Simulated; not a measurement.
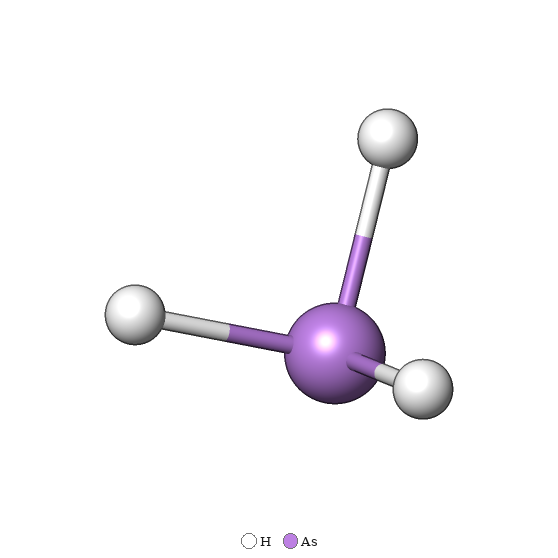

Sticks follow a distance rule. Harmonic vibrations computed with RKS PBE0-D4/def2-TZVP at a stationary point of the same level.

Is this a minimum or a saddle point?

Answer. A minimum: no imaginary frequency, and the lowest mode lies at 921 cm⁻¹.

How many vibrational modes are there, and where do they lie?

Answer. 6 modes: 921, 1018, 1018, 2215, 2229, 2229 cm⁻¹.

The PBE0-D4/def2-TZVP vibrational analysis behind this (4 atoms in its input) took 3.9 s on 8 threads of Arm Neoverse V2. The host was shared, so the time is rough. The program was a development build.
